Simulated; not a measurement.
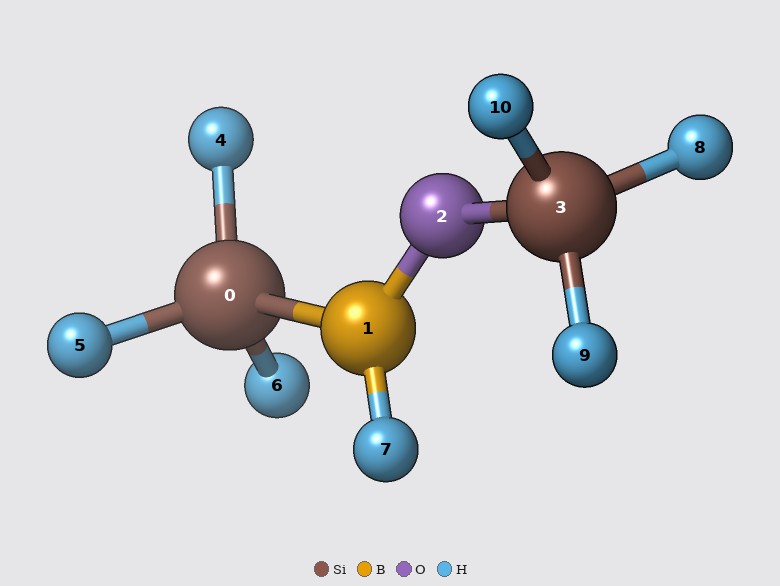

The structure as it stands in the input. Atoms are numbered from 0, in the order of the input.

The calculation was set up as follows.

```yaml
crystal:
  periodic: [false, false, false]
  atoms:
    - {symbol: Si, position_ang: [-0.613724, 2.170734, 0.440521]}
    - {symbol: B, position_ang: [-0.458224, 0.147397, 0.363462]}
    - {symbol: O, position_ang: [0.502937, -0.439541, -0.377828]}
    - {symbol: Si, position_ang: [0.887303, -2.034031, -0.645025]}
    - {symbol: H, position_ang: [0.411507, 2.879424, -0.373727]}
    - {symbol: H, position_ang: [-0.492352, 2.629917, 1.854742]}
    - {symbol: H, position_ang: [-1.964677, 2.587535, -0.036085]}
    - {symbol: H, position_ang: [-1.225140, -0.555569, 0.979915]}
    - {symbol: H, position_ang: [0.787071, -2.284807, -2.101593]}
    - {symbol: H, position_ang: [-0.048986, -2.911363, 0.102058]}
    - {symbol: H, position_ang: [2.279586, -2.246596, -0.185740]}
basis:
  gaussian: {orbitals: "6-31G*"}
hamiltonian: {xc: {name: r2SCAN}, dispersion: d4}
md: {timestep: 0.5 fs, n_steps: 30, ensemble: nve, temperature: 700, initial_velocities: maxwell_boltzmann, seed: 645}
```

Command:

```sh
dft run in.yaml --threads 2 --pin off --events-out ev --progress --plain --max-ram 4352MiB
```

Result (its end):

```
mean field -18589.35239662 eV, -683.1461002603 hartree, gradient 2.4e-5 eV, S^2 0.000000; 1 other end points of the search recorded, 0 dependent functions left out
the calculation of the forces begins
reference -18589.35240926 eV, -683.1461007248 hartree; 24, 24 occupied and 58, 58 virtual orbitals, 1004 factors
md step    30: t =    15.00 fs  T =   454.1 K  F+E_penalty+E_count = -18589.40377593 eV  E_kin = 0.528330 eV  conserved = -18588.87544609 eV  (26 SCF iters, 3 dispersion substeps)
Total energy: -18589.40378857 eV, -683.1479888795 hartree
Atom 0 at    -0.582017     2.144039     0.454537 Å, force    -0.472927     0.889862     0.272019 eV/Å
Atom 1 at    -0.531139     0.190378     0.377664 Å, force     1.137242    -1.724295    -0.915342 eV/Å
Atom 2 at     0.457286    -0.371749    -0.446354 Å, force    -0.338399    -1.143803     0.571662 eV/Å
Atom 3 at     0.916641    -2.049267    -0.635695 Å, force    -1.098720     0.739119     0.893712 eV/Å
Atom 4 at     0.349453     2.968347    -0.346619 Å, force     0.256674    -0.072931    -0.122138 eV/Å
Atom 5 at    -0.523060     2.608479     1.869526 Å, force     0.008294     0.060644     0.082377 eV/Å
Atom 6 at    -1.950909     2.457768    -0.030670 Å, force    -0.233824     0.216516    -0.036039 eV/Å
Atom 7 at    -1.349592    -0.515643     0.972135 Å, force     0.462322     0.208053    -0.267438 eV/Å
Atom 8 at     0.792193    -2.551064    -2.011426 Å, force     0.115277     0.328544    -0.412075 eV/Å
Atom 9 at    -0.024204    -2.890338     0.160937 Å, force    -0.039450     0.124959     0.037672 eV/Å
Atom 10 at     2.258821    -2.347662    -0.089435 Å, force     0.203511     0.373331    -0.104409 eV/Å
Dipole moment:     0.150110    -0.334068    -0.067470 e Å
```

The calculation finished and met its thresholds.

Run time: the calculation behind this (11 atoms in its input) needed 87 s of wall time on 2 threads of Arm Neoverse V2. The host was shared, and the program was a development build.
